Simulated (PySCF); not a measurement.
# BH6OPSi: core binding energies at several levels of theory

Aim: compute the core binding energies of BH6OPSi (`BP[SiH2]O`) at several levels, and see how far they spread and what each costs.

Programs: PySCF 2.14.0, with density-fitted response routines of our own. Each step states its level of theory. These are calculated values for one molecule in the gas phase, unless marked as measured. Atoms are numbered from 0 throughout.

### 1 The molecule as given

10 atoms, charge 0, multiplicity 1; geometry from: GFN2-xTB. The atoms were then displaced at random by about 0.01 Å, so the start is not that level's minimum.

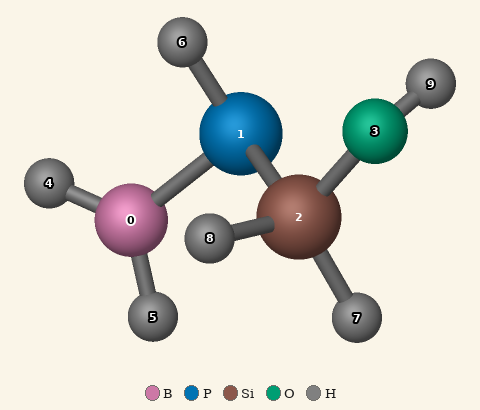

The starting geometry (boron pink, phosphorus blue, silicon brown, oxygen teal, hydrogen grey), atoms numbered.

### 2 Geometry optimisation at PBE0-D3(BJ)/def2-SVP

Job settings and geometry (Å):

```
{"job": {"xc": "PBE0", "basis": "def2-SVP", "d3": "d3bj", "grid": 1, "shake": 0.01, "kind": "geom"}, "charge": 0, "multiplicity": 1}
B      2.057790    -0.185120    -0.601560
P      0.510680    -0.977130    -0.022010
Si    -1.110870     0.573580     0.023260
O     -2.348090    -0.042530     0.786440
H      3.053520    -0.334790    -0.069150
H      1.991270     0.431830    -1.620190
H      0.754410    -1.195000     1.322240
H     -1.369090     0.895560    -1.372700
H     -0.816870     1.760060     0.864670
H     -2.672310    -0.947380     0.667950
```

Launch:

```
> OMP_NUM_THREADS=1 python probes_run.py task.json out
```

The driver reads the jobs from task.json and runs them one after another.

Log:

```text
step   0  E = -733.89643273  max force = 0.053420
step   1  E = -733.90592300  max force = 0.014582
step   2  E = -733.90664646  max force = 0.004025
step   3  E = -733.90693872  max force = 0.002675
step   4  E = -733.90710241  max force = 0.002744
step   5  E = -733.90722748  max force = 0.002674
step   6  E = -733.90731465  max force = 0.001616
step   7  E = -733.90739475  max force = 0.001200
step   8  E = -733.90742835  max force = 0.000737
step   9  E = -733.90743583  max force = 0.000354
optimisation converged
```

It took 29 s on 1 thread of Arm Neoverse V1, shared host; peak memory 0.39 GiB.

Relaxation path:

```
step  energy from step 0 (eV)  largest force component (eV/Å)
   0                   0.0000                          2.7470
   1                  -0.2582                          0.7498
   2                  -0.2779                          0.2070
   3                  -0.2859                          0.1376
   4                  -0.2903                          0.1411
   5                  -0.2937                          0.1375
   6                  -0.2961                          0.0831
   7                  -0.2983                          0.0617
   8                  -0.2992                          0.0379
   9                  -0.2994                          0.0182
```

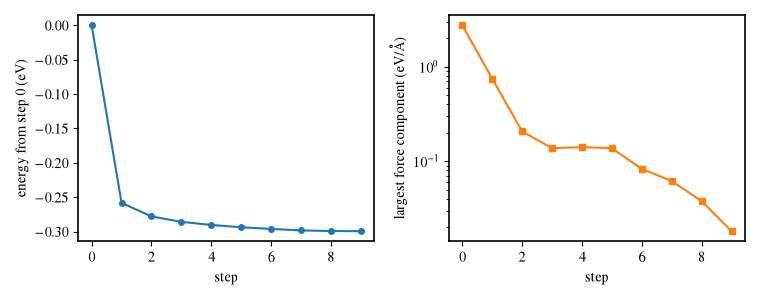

Energy and force, step by step.

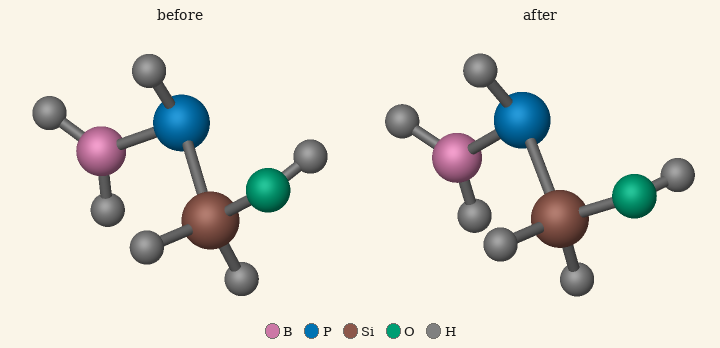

The geometry before (left) and after (right).

Close pairs (by a distance rule), those that changed most:

```csv
bond,before (Å),after (Å),change (Å)
Si2–O3,1.579,1.663,+0.085
B0–H4,1.139,1.206,+0.067
Si2–H7,1.456,1.494,+0.039
P1–H6,1.383,1.419,+0.035
B0–H5,1.193,1.207,+0.014
B0–P1,1.832,1.846,+0.014
O3–H9,0.968,0.962,-0.006
Si2–H8,1.484,1.486,+0.002
```

The next job starts from the end point, and lists it.

```
                         at the end point                 value
  point group (found at 0.08 Å tolerance)                    C1
rotational constants (GHz, main isotopes)  11.635, 2.207, 1.960
                        dipole moment (D)                  0.74
```

### 3 X-ray photoelectron lines: SCAN, X2C

Job settings and geometry (Å):

```
{"job": {"kind": "xps"}, "charge": 0, "multiplicity": 1}
B      2.007829    -0.187431    -0.676229
P      0.594611    -0.916951     0.261397
Si    -1.100741     0.547084     0.164168
O     -2.534812    -0.148152     0.640821
H      3.139023    -0.340570    -0.287511
H      1.780614     0.330663    -1.742550
H      0.972455    -1.024536     1.624476
H     -1.102727     0.978279    -1.266497
H     -0.916849     1.707419     1.074104
H     -2.786203    -0.959678     0.189020
```

Level: delta-SCF UKS SCAN, pcX-2 on the ionised atom, pcseg-1 elsewhere, spin-free X2C.

Log:

```text
ground state, core basis on atom 0 (B), 125 functions
  cycle   1  E = -735.73063342  |g| = 6.82e-01
  cycle   2  E = -735.47035847  |g| = 1.32e+00
  cycle   3  E = -735.82325107  |g| = 1.22e-01
  cycle   4  E = -735.82704370  |g| = 5.25e-02
  cycle   5  E = -735.82798051  |g| = 1.77e-02
  cycle   6  E = -735.82808198  |g| = 7.03e-03
  cycle   7  E = -735.82810202  |g| = 1.19e-03
  cycle   8  E = -735.82810138  |g| = 3.92e-04
  E(ground) = -735.88645677 Eh
hole in B 1s of atom 0
  cycle   1  E = -728.20507279  |g| = 1.16e+00
  cycle   2  E = -725.55386785  |g| = 2.16e+00
  cycle   3  E = -728.33823436  |g| = 8.05e-01
  cycle   4  E = -728.59800744  |g| = 2.63e-01
  cycle   5  E = -728.56849878  |g| = 3.23e-01
  cycle   6  E = -728.64210998  |g| = 5.42e-02
  cycle   7  E = -728.64528453  |g| = 3.11e-02
  cycle   8  E = -728.64664037  |g| = 2.44e-02
  cycle   9  E = -728.64779599  |g| = 1.85e-02
  cycle  10  E = -728.64835521  |g| = 8.95e-03
  cycle  11  E = -728.64847751  |g| = 2.31e-03
  cycle  12  E = -728.64848281  |g| = 9.85e-04
  cycle  13  E = -728.64848518  |g| = 3.63e-04
  E(ion) = -728.70745625 Eh   <S^2> = 1.1562   hole on atom = 1.000   binding energy = 195.351 eV
ground state, core basis on atom 1 (P), 136 functions
  cycle   1  E = -735.94959486  |g| = 3.39e-01
  cycle   2  E = -735.94942336  |g| = 3.71e-02
  cycle   3  E = -735.94882311  |g| = 5.88e-02
  cycle   4  E = -735.94989481  |g| = 7.32e-03
  cycle   5  E = -735.94990780  |g| = 3.19e-03
  cycle   6  E = -735.94991285  |g| = 2.19e-04
  E(ground) = -735.97669846 Eh
hole in P 1s of atom 1
  cycle   1  E = -655.79382418  |g| = 4.72e+00
  cycle   2  E = -655.91348599  |g| = 2.20e+00
  cycle   3  E = -656.17367838  |g| = 1.10e+00
  cycle   4  E = -656.86454714  |g| = 4.03e-01
  cycle   5  E = -656.94089079  |g| = 1.83e-01
  cycle   6  E = -656.95400396  |g| = 6.85e-02
  cycle   7  E = -656.95553713  |g| = 2.96e-02
  cycle   8  E = -656.95600760  |g| = 4.87e-03
  cycle   9  E = -656.95601961  |g| = 2.05e-03
  cycle  10  E = -656.95602208  |g| = 2.26e-04
  E(ion) = -656.98294567 Eh   <S^2> = 0.7519   hole on atom = 1.000   binding energy = 2149.530 eV
hole in P 2p of atom 1
  cycle   1  E = -730.52555824  |g| = 1.38e+00
  cycle   2  E = -730.32681902  |g| = 1.26e+00
  cycle   3  E = -730.85121367  |g| = 3.58e-01
  cycle   4  E = -730.91087720  |g| = 1.88e-01
  cycle   5  E = -730.92225077  |g| = 7.22e-02
  cycle   6  E = -730.92469695  |g| = 1.99e-02
  cycle   7  E = -730.92488927  |g| = 9.34e-03
  cycle   8  E = -730.92494684  |g| = 1.37e-03
  cycle   9  E = -730.92494663  |g| = 7.99e-04
  cycle  10  E = -730.92494842  |g| = 2.06e-04
  E(ion) = -730.96229905 Eh   <S^2> = 0.7540   hole on atom = 1.002   binding energy = 136.449 eV
  2p3/2 = 136.105 eV   2p1/2 = 136.993 eV
ground state, core basis on atom 2 (Si), 136 functions
  cycle   1  E = -735.93728462  |g| = 2.91e-01
  cycle   2  E = -735.93631230  |g| = 7.62e-02
  cycle   3  E = -735.93438537  |g| = 9.79e-02
  cycle   4  E = -735.93802407  |g| = 1.41e-02
  cycle   5  E = -735.93808394  |g| = 2.25e-03
  cycle   6  E = -735.93808754  |g| = 3.45e-04
  E(ground) = -735.95309070 Eh
hole in Si 1s of atom 2
  cycle   1  E = -666.97439849  |g| = 4.35e+00
  cycle   2  E = -666.47783945  |g| = 2.35e+00
  cycle   3  E = -667.10832441  |g| = 1.07e+00
  cycle   4  E = -667.92819401  |g| = 3.69e-01
  cycle   5  E = -668.01319067  |g| = 1.95e-01
  cycle   6  E = -668.03003968  |g| = 1.04e-01
  cycle   7  E = -668.03443195  |g| = 2.39e-02
  cycle   8  E = -668.03469903  |g| = 7.84e-03
  cycle   9  E = -668.03474598  |g| = 2.29e-03
  cycle  10  E = -668.03474872  |g| = 5.15e-04
  cycle  11  E = -668.03475026  |g| = 2.25e-04
  E(ion) = -668.05805445 Eh   <S^2> = 0.7524   hole on atom = 1.000   binding energy = 1847.518 eV
hole in Si 2p of atom 2
  cycle   1  E = -731.63659137  |g| = 1.24e+00
  cycle   2  E = -731.12546746  |g| = 1.34e+00
  cycle   3  E = -731.83558063  |g| = 3.97e-01
  cycle   4  E = -731.95534568  |g| = 1.07e-01
  cycle   5  E = -731.96323664  |g| = 3.19e-02
  cycle   6  E = -731.96382952  |g| = 1.33e-02
  cycle   7  E = -731.96390813  |g| = 7.15e-03
  cycle   8  E = -731.96392804  |g| = 1.24e-03
  cycle   9  E = -731.96392919  |g| = 3.72e-04
  E(ion) = -731.99008109 Eh   <S^2> = 0.7520   hole on atom = 1.003   binding energy = 107.839 eV
  2p3/2 = 107.607 eV   2p1/2 = 108.231 eV
ground state, core basis on atom 3 (O), 125 functions
  cycle   1  E = -735.86930355  |g| = 9.86e-02
  cycle   2  E = -735.86874115  |g| = 6.75e-02
  cycle   3  E = -735.86896913  |g| = 6.03e-02
  cycle   4  E = -735.86962104  |g| = 5.21e-03
  cycle   5  E = -735.86963174  |g| = 8.29e-04
  cycle   6  E = -735.86963150  |g| = 1.24e-04
  E(ground) = -735.92358983 Eh
hole in O 1s of atom 3
  cycle   1  E = -715.25220047  |g| = 2.22e+00
  cycle   2  E = -713.37992582  |g| = 2.53e+00
  cycle   3  E = -715.78849020  |g| = 6.77e-01
  cycle   4  E = -715.99265208  |g| = 3.15e-01
  cycle   5  E = -716.06126503  |g| = 1.10e-01
  cycle   6  E = -716.06990407  |g| = 2.42e-02
  cycle   7  E = -716.07034370  |g| = 8.87e-03
  cycle   8  E = -716.07039977  |g| = 2.84e-03
  cycle   9  E = -716.07040247  |g| = 1.37e-03
  cycle  10  E = -716.07040573  |g| = 3.53e-04
  E(ion) = -716.12535901 Eh   <S^2> = 0.7618   hole on atom = 1.000   binding energy = 538.737 eV
```

Wall time 25 s (1 thread of Arm Neoverse V1, shared host); peak memory 0.5 GiB.

The holes in one table. −ε is the ground-state orbital energy:

```
       hole  stands for                    environment  ΔSCF (eV; 2p as the shell's mean)  −ε (eV)   ⟨S²⟩
  B1s on B0          B0         boron bonded to P, 2 H                  195.35 (doubtful)    180.5  1.156
  P1s on P1          P1  phosphorus bonded to B, Si, H                            2149.53   2092.7  0.752
  P2p on P1          P1  phosphorus bonded to B, Si, H                             136.40    125.7  0.754
Si1s on Si2         Si2    silicon bonded to O, P, 2 H                            1847.52   1794.4  0.752
Si2p on Si2         Si2    silicon bonded to O, P, 2 H                             107.81     97.1  0.752
  O1s on O3          O3         oxygen bonded to Si, H                             538.74    517.0  0.762
```

Doubtful: the ion did not converge, its hole moved, or its ⟨S²⟩ is well above 0.75.

With the spin-orbit splitting: P1 2p3/2 136.11, 2p1/2 136.99 eV; Si2 2p3/2 107.61, 2p1/2 108.23 eV. The table gives each 2p level as the mean over the whole 2p shell (two parts 2p3/2, one part 2p1/2), which differs a little from the single hole in the log.

### 4 Core-electron binding energies: B3LYP, X2C

The job, as its differences from that of step 3:

```diff
@@ -1,2 +1,2 @@
-{"job": {"kind": "xps"}, "charge": 0, "multiplicity": 1}
+{"job": {"kind": "xps", "xc": "B3LYP"}, "charge": 0, "multiplicity": 1}
 B      2.007829    -0.187431    -0.676229
```

Method: delta-SCF UKS B3LYP, pcX-2 on the ionised atom, pcseg-1 elsewhere, spin-free X2C.

Log:

```text
ground state, core basis on atom 0 (B), 125 functions
  cycle   1  E = -735.82076391  |g| = 6.91e-01
  cycle   2  E = -735.62129500  |g| = 1.22e+00
  cycle   3  E = -735.91387317  |g| = 8.30e-02
  cycle   4  E = -735.91545116  |g| = 4.04e-02
  cycle   5  E = -735.91603081  |g| = 9.47e-03
  cycle   6  E = -735.91605826  |g| = 3.07e-03
  cycle   7  E = -735.91606125  |g| = 4.28e-04
  E(ground) = -735.91571955 Eh
hole in B 1s of atom 0
  cycle   1  E = -728.27829576  |g| = 1.16e+00
  cycle   2  E = -725.94363100  |g| = 2.08e+00
  cycle   3  E = -728.46641589  |g| = 7.41e-01
  cycle   4  E = -728.69006513  |g| = 2.28e-01
  cycle   5  E = -728.69762677  |g| = 1.88e-01
  cycle   6  E = -728.71944295  |g| = 3.87e-02
  cycle   7  E = -728.72081578  |g| = 1.76e-02
  cycle   8  E = -728.72128652  |g| = 9.30e-03
  cycle   9  E = -728.72172992  |g| = 7.08e-03
  cycle  10  E = -728.72234991  |g| = 4.48e-03
  cycle  11  E = -728.72239755  |g| = 2.66e-03
  cycle  12  E = -728.72240430  |g| = 3.19e-04
  E(ion) = -728.72209917 Eh   <S^2> = 0.9746   hole on atom = 1.000   binding energy = 195.748 eV
ground state, core basis on atom 1 (P), 136 functions
  cycle   1  E = -736.01668128  |g| = 1.90e-01
  cycle   2  E = -736.01676816  |g| = 2.99e-02
  cycle   3  E = -736.01678886  |g| = 1.70e-02
  cycle   4  E = -736.01682873  |g| = 4.98e-03
  cycle   5  E = -736.01683638  |g| = 1.11e-03
  cycle   6  E = -736.01683674  |g| = 1.23e-04
  E(ground) = -736.01656057 Eh
hole in P 1s of atom 1
  cycle   1  E = -655.93405136  |g| = 4.76e+00
  cycle   2  E = -656.22692953  |g| = 2.12e+00
  cycle   3  E = -656.72670006  |g| = 8.08e-01
  cycle   4  E = -657.03227687  |g| = 3.30e-01
  cycle   5  E = -657.08138018  |g| = 1.37e-01
  cycle   6  E = -657.08858396  |g| = 2.94e-02
  cycle   7  E = -657.08892260  |g| = 1.15e-02
  cycle   8  E = -657.08899764  |g| = 8.97e-04
  cycle   9  E = -657.08899844  |g| = 4.15e-04
  E(ion) = -657.08874541 Eh   <S^2> = 0.7517   hole on atom = 1.000   binding energy = 2147.735 eV
hole in P 2p of atom 1
  cycle   1  E = -730.61995100  |g| = 1.37e+00
  cycle   2  E = -730.55896651  |g| = 1.15e+00
  cycle   3  E = -730.98206860  |g| = 2.27e-01
  cycle   4  E = -731.00348994  |g| = 1.37e-01
  cycle   5  E = -731.01000777  |g| = 4.33e-02
  cycle   6  E = -731.01091817  |g| = 6.85e-03
  cycle   7  E = -731.01094759  |g| = 1.28e-03
  cycle   8  E = -731.01094908  |g| = 4.59e-04
  E(ion) = -731.01071135 Eh   <S^2> = 0.7527   hole on atom = 1.002   binding energy = 136.216 eV
  2p3/2 = 135.882 eV   2p1/2 = 136.764 eV
ground state, core basis on atom 2 (Si), 136 functions
  cycle   1  E = -735.99591761  |g| = 1.67e-01
  cycle   2  E = -735.99600717  |g| = 4.43e-02
  cycle   3  E = -735.99607244  |g| = 2.87e-02
  cycle   4  E = -735.99625523  |g| = 8.30e-03
  cycle   5  E = -735.99627778  |g| = 1.14e-03
  cycle   6  E = -735.99627795  |g| = 2.21e-04
  E(ground) = -735.99628551 Eh
hole in Si 1s of atom 2
  cycle   1  E = -667.07090263  |g| = 4.39e+00
  cycle   2  E = -667.02874758  |g| = 2.18e+00
  cycle   3  E = -667.67844810  |g| = 8.33e-01
  cycle   4  E = -668.09236654  |g| = 2.99e-01
  cycle   5  E = -668.14770128  |g| = 8.99e-02
  cycle   6  E = -668.15017883  |g| = 4.46e-02
  cycle   7  E = -668.15098104  |g| = 9.09e-03
  cycle   8  E = -668.15103172  |g| = 1.76e-03
  cycle   9  E = -668.15103275  |g| = 6.10e-04
  cycle  10  E = -668.15103404  |g| = 1.56e-04
  E(ion) = -668.15106839 Eh   <S^2> = 0.7518   hole on atom = 1.000   binding energy = 1846.162 eV
hole in Si 2p of atom 2
  cycle   1  E = -731.70418716  |g| = 1.23e+00
  cycle   2  E = -731.50039612  |g| = 1.16e+00
  cycle   3  E = -731.97751635  |g| = 2.86e-01
  cycle   4  E = -732.03263734  |g| = 8.18e-02
  cycle   5  E = -732.03565503  |g| = 4.33e-02
  cycle   6  E = -732.03639980  |g| = 9.09e-03
  cycle   7  E = -732.03644370  |g| = 1.49e-03
  cycle   8  E = -732.03644582  |g| = 4.96e-04
  E(ion) = -732.03649047 Eh   <S^2> = 0.7522   hole on atom = 1.002   binding energy = 107.752 eV
  2p3/2 = 107.572 eV   2p1/2 = 108.193 eV
ground state, core basis on atom 3 (O), 125 functions
  cycle   1  E = -735.95411669  |g| = 6.84e-02
  cycle   2  E = -735.95397386  |g| = 3.96e-02
  cycle   3  E = -735.95405548  |g| = 3.51e-02
  cycle   4  E = -735.95426727  |g| = 3.35e-03
  cycle   5  E = -735.95427101  |g| = 4.48e-04
  E(ground) = -735.95410044 Eh
hole in O 1s of atom 3
  cycle   1  E = -715.35197816  |g| = 2.23e+00
  cycle   2  E = -713.99732116  |g| = 2.45e+00
  cycle   3  E = -715.98950399  |g| = 5.29e-01
  cycle   4  E = -716.11879092  |g| = 2.39e-01
  cycle   5  E = -716.16069493  |g| = 6.60e-02
  cycle   6  E = -716.16361442  |g| = 1.19e-02
  cycle   7  E = -716.16372113  |g| = 4.24e-03
  cycle   8  E = -716.16373447  |g| = 1.14e-03
  cycle   9  E = -716.16373479  |g| = 5.86e-04
  cycle  10  E = -716.16373525  |g| = 1.32e-04
  E(ion) = -716.16372629 Eh   <S^2> = 0.7568   hole on atom = 1.000   binding energy = 538.524 eV
```

Run time: 29 s. Hardware: 1 thread of Arm Neoverse V1, shared host; peak memory 0.51 GiB.

Binding energies by hole, beside the orbital energy of the ground state; the difference holds orbital relaxation and, for a density functional, its self-interaction error:

```
       hole  stands for                    environment  ΔSCF (eV; 2p as the shell's mean)  −ε (eV)   ⟨S²⟩
  B1s on B0          B0         boron bonded to P, 2 H                  195.75 (doubtful)    184.1  0.975
  P1s on P1          P1  phosphorus bonded to B, Si, H                            2147.74   2102.1  0.752
  P2p on P1          P1  phosphorus bonded to B, Si, H                             136.18    127.9  0.753
Si1s on Si2         Si2    silicon bonded to O, P, 2 H                            1846.16   1803.9  0.752
Si2p on Si2         Si2    silicon bonded to O, P, 2 H                             107.78     99.7  0.752
  O1s on O3          O3         oxygen bonded to Si, H                             538.52    521.2  0.757
```

Doubtful: the ion did not converge, its hole moved, or its ⟨S²⟩ is well above 0.75.

With the spin-orbit splitting: P1 2p3/2 135.88, 2p1/2 136.76 eV; Si2 2p3/2 107.57, 2p1/2 108.19 eV. The table gives each 2p level as the mean over the whole 2p shell (two parts 2p3/2, one part 2p1/2), which differs a little from the single hole in the log.

(Continued in part 2 of 4.)
